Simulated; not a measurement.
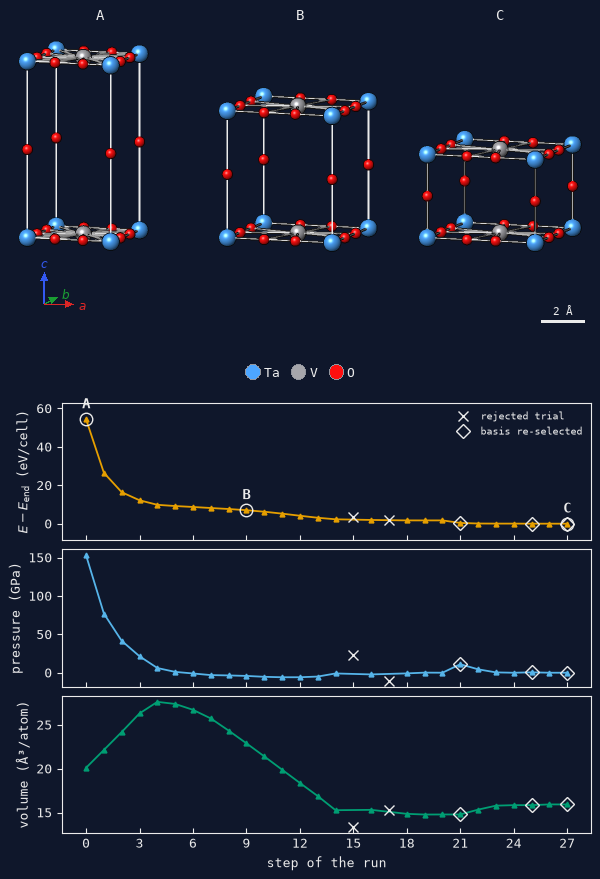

Frames of a relaxation of a crystal of TaVO₅ (a generated structure, set up in P4/mmm) (coarse preliminary run), marked on the history of the run. A ball-and-stick model of the cell of the calculation, seen slightly off an axis.

Computed with an electronic-structure code, DFT PBE, scalar-relativistic, plane waves, PAW.

The input:
```yaml
crystal:
  lattice:
    - [4.11323393, 0.0, 0.0]
    - [0.0, 4.11323393, 0.0]
    - [0.0, 0.0, 8.31762376]
  atoms:
    - { symbol: Ta, position: [0.0, 0.0, 0.0] }
    - { symbol: V, position: [0.5, 0.5, 0.0], spin: 2.0 }
    - { symbol: O, position: [0.66821808, 0.0, 0.0] }
    - { symbol: O, position: [0.33178192, 0.0, 0.0] }
    - { symbol: O, position: [0.0, 0.66821808, 0.0] }
    - { symbol: O, position: [0.0, 0.33178192, 0.0] }
    - { symbol: O, position: [0.0, 0.0, 0.5] }
basis:
  ecutwfc: 420
kpoints:
  mp_grid: { grid: [4, 4, 2] }
hamiltonian:
  xc: pbe
scf:
  occupations: { method: gaussian, width: 0.1 }
  lower_state_search: "off"
output:
  forces: true
  stress: true
  eigenvalues: true
  populations: true
magnetization:
  spin_polarized: true
relax:
  adjacent_minimum: "off"
  f_tol: 0.04
  max_steps: 70
  cell: { stress_tol: 0.4 }
```

Launched with:
```bash
dft run input.yaml --threads 1 --pin off --max-ram 2560MiB --backend cpu --events-out ev --progress --plain --runs-dir out
```

Question: Describe the path.

Answer: The largest moves relative to the cell, 0.19 Å, are those of O3, O4, O5 and O6. O3 goes along −a. V and Ta stay in place. Cell: a = b 4.113 → 5.327 Å (+29.5 %), c 8.318 → 3.929 Å (−52.8 %). Volume −20.8 %. Among the contacts that change: Ta1–O7 4.159 → 1.964 Å, Ta1–V2 2.908 → 3.767 Å, Ta1–O3 1.365 → 1.956 Å, V2–O3 2.170 → 2.756 Å. New bonds form, among them: Ta1–O7 (4.16 → 1.96 Å). The space group stays P4/mmm (No. 123). The energy falls by 54.310 eV per cell of the calculation in 22 accepted moves (27 points after the start). The largest force component goes from 48 to 0.0046 eV/Å. Pressure: 152.82 GPa at the start and 0.01 GPa at the end. The line search rejected the trial steps at points 15, 17 of the run. At 3 points the geometry stayed and the basis and grid were re-selected for the new cell (energy shift of 1.312 eV per cell of the calculation at most each time). The run may lie on a higher electronic state than the lowest, so the end point isn't shown to be the ground-state structure. The run took 8 min on 1 thread of Intel(R) Xeon(R) Processor @ 2.70GHz, with other jobs on the host, peak memory 0.64 GiB. From step 0 to 9: O atoms move most (0.10 Å), volume +13.8 %, energy −47.294 eV per cell of the calculation. From step 9 to 27: O atoms move most (0.09 Å), volume −30.4 %, energy −7.016 eV per cell of the calculation.

| step | E − E(0), meV/atom | largest force component, eV/Å | pressure, GPa | volume, Å³/atom | note |
| --- | --- | --- | --- | --- | --- |
| 0 | 0.00 | 48.4455 | 152.82 | 20.103 |  |
| 1 | -3977.01 | 18.7681 | 76.99 | 22.136 |  |
| 2 | -5419.35 | 4.5617 | 41.49 | 24.178 |  |
| 3 | -6018.16 | 4.6647 | 21.42 | 26.299 |  |
| 4 | -6355.65 | 0.0249 | 6.13 | 27.614 |  |
| 5 | -6445.91 | 1.1907 | 1.08 | 27.378 |  |
| 6 | -6516.19 | 1.5149 | -0.97 | 26.707 |  |
| 7 | -6593.67 | 0.5781 | -3.09 | 25.724 |  |
| 8 | -6667.52 | 0.4947 | -3.52 | 24.340 |  |
| 9 | -6756.33 | 0.9844 | -4.16 | 22.886 |  |
| 10 | -6868.96 | 1.5319 | -5.31 | 21.400 |  |
| 11 | -7011.18 | 1.8338 | -5.91 | 19.883 |  |
| 12 | -7168.65 | 2.0566 | -5.88 | 18.369 |  |
| 13 | -7318.52 | 2.6862 | -5.00 | 16.878 |  |
| 14 | -7432.16 | 3.1767 | -0.95 | 15.266 |  |
| 15 | -7234.97 | 12.4584 | 23.58 | 13.343 | rejected |
| 16 | -7481.85 | 2.0284 | -2.21 | 15.306 |  |
| 17 | -7476.68 | 1.0554 | -10.25 | 15.310 | rejected |
| 18 | -7514.54 | 0.2764 | -0.87 | 14.852 |  |
| 19 | -7515.26 | 0.0669 | 0.13 | 14.772 |  |
| 20 | -7515.25 | 0.0136 | 0.02 | 14.780 |  |
| 21 | -7702.71 | 0.4721 | 11.06 | 14.780 | same geometry, new basis |
| 22 | -7745.88 | 0.2750 | 4.45 | 15.329 |  |
| 23 | -7752.53 | 0.0427 | 0.44 | 15.782 |  |
| 24 | -7752.71 | 0.0274 | -0.02 | 15.842 |  |
| 25 | -7758.42 | 0.0280 | 0.53 | 15.842 | same geometry, new basis |
| 26 | -7758.29 | 0.0050 | 0.00 | 15.925 |  |
| 27 | -7758.59 | 0.0046 | 0.01 | 15.925 | same geometry, new basis |

Limits of the set-up: the k-point mesh is coarse for a cell with partly filled bands.
